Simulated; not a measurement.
**CH₆OSi···H₂O: density, localisation and related maps**

Input file:

```
crystal:
  periodic: [false, false, false]
  atoms:
    - {symbol: Si, position_ang: [-1.019970, 0.733035, -1.223789]}
    - {symbol: O, position_ang: [-0.371495, -1.221267, 2.466494]}
    - {symbol: H, position_ang: [-0.485050, 2.036667, -1.702465]}
    - {symbol: H, position_ang: [-1.090990, -0.201074, -2.379335]}
    - {symbol: H, position_ang: [-2.352112, 0.910595, -0.604589]}
    - {symbol: H, position_ang: [-0.445268, -0.741137, 1.630033]}
    - {symbol: O, position_ang: [-0.048014, 0.114659, -0.041595]}
    - {symbol: C, position_ang: [1.311998, -0.201312, -0.283690]}
    - {symbol: H, position_ang: [-0.513108, -0.561056, 3.147157]}
    - {symbol: H, position_ang: [1.715941, -0.656031, 0.621161]}
    - {symbol: H, position_ang: [1.411169, -0.913161, -1.109970]}
    - {symbol: H, position_ang: [1.886999, 0.700185, -0.519410]}
basis:
  gaussian: {orbitals: def2-TZVPP}
hamiltonian: {xc: pbe0, dispersion: d4}
output: {orbitals: {seedname: orbitals}}
```

Run with:

```sh
dft run in.yaml --threads 4 --pin off --events-out ev --progress --plain --max-ram 9574MiB
```

The product side of a reaction path; geometry: PBE0-D4/def2-TZVP.

Method: RKS PBE0-D4/def2-TZVPP.

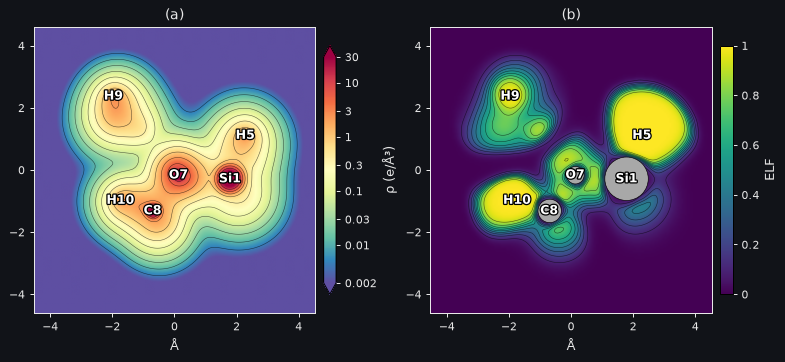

Figure 1. (a) total electron density; (b) ELF on the plane of atoms H5, Si1 and O7. Grey discs cover the atomic cores in the ELF map.

**What do the fields say about this system?**

- The plane passes through Si, H, O and C nuclei.
- C–O (1.42 Å): ρ at the midpoint is about 2 e/Å³, with its minimum of 1.7 e/Å³ about 0.5 Å from C; the ELF peaks at about 0.90 between the atoms, as expected for a polar covalent bond.
- Si–O (1.65 Å): the density is about 1.2 e/Å³ at the midpoint; the ELF peaks at about 0.85 between the atoms, as expected for a polar covalent bond.
- C–H (1.09 Å): ρ is about 2.1 e/Å³ halfway; the ELF climbs to about 1 towards the hydrogen, as it does in any bond to H: an ordinary covalent bond to hydrogen.
- Si–H (1.48 Å): ρ is about 0.84 e/Å³ halfway; the ELF climbs to about 1 towards the hydrogen.

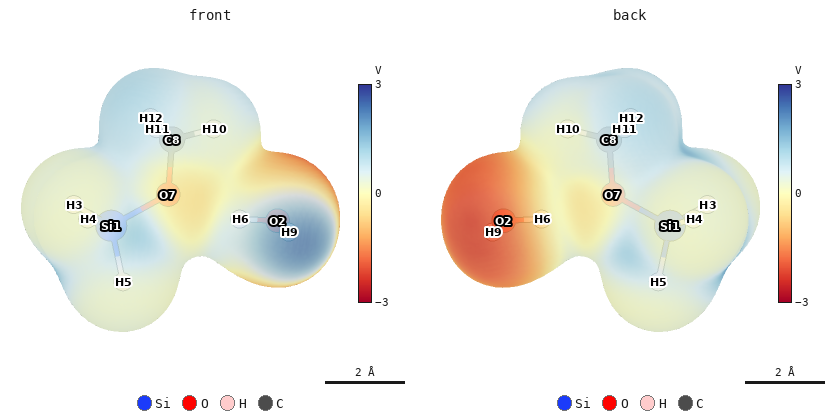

Figure 2. The molecular electrostatic potential painted on the density surface at 0.002 e/bohr³, seen from the front and from behind; the colour scale runs from red (negative) to blue (positive).

**Describe the electrostatic potential map.**

The most negative region (about −2.0 V, or −46 kcal/mol for a unit charge) lies over O2, the most positive (about +1.9 V, or +44 kcal/mol for a unit charge) over H9. O2 is a likely acceptor of a hydrogen bond.

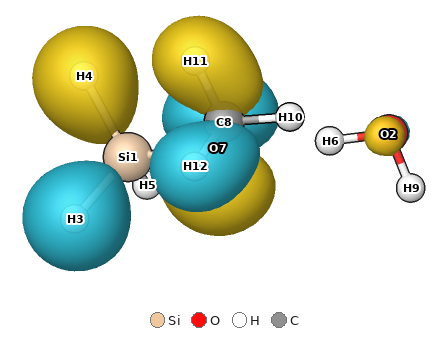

Figure 3. The HOMO−1 at ±0.1 Å⁻³ᐟ² (yellow and cyan are the two phases), seen from one side.

**Where does this orbital lie, and at what energy?**

Its weight (Hirshfeld) is mainly on O7 (about 45 %), Si1 (about 15 %), C8 (about 10 %), H3 (about 10 %) and H4 (about 10 %). Its energy is −8.60 eV.

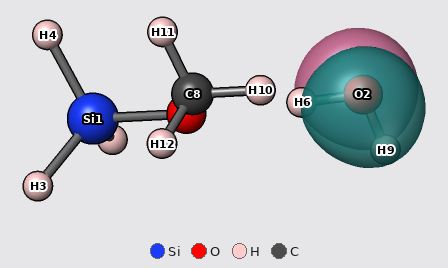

Figure 4. The HOMO at ±0.15 Å⁻³ᐟ² (teal and pink are the two phases), seen from one side.

**Where does this orbital lie, and at what energy?**

By Hirshfeld shares it lies mainly on O2 (about 85 %) and H9 (about 5 %); largely a lone pair of O2. Its energy is −8.32 eV.

The PBE0-D4/def2-TZVPP run behind this (12 atoms in its input) took 1.9 s of wall time on 4 threads of Arm Neoverse V2. The host was shared with other jobs. The program was a development build.
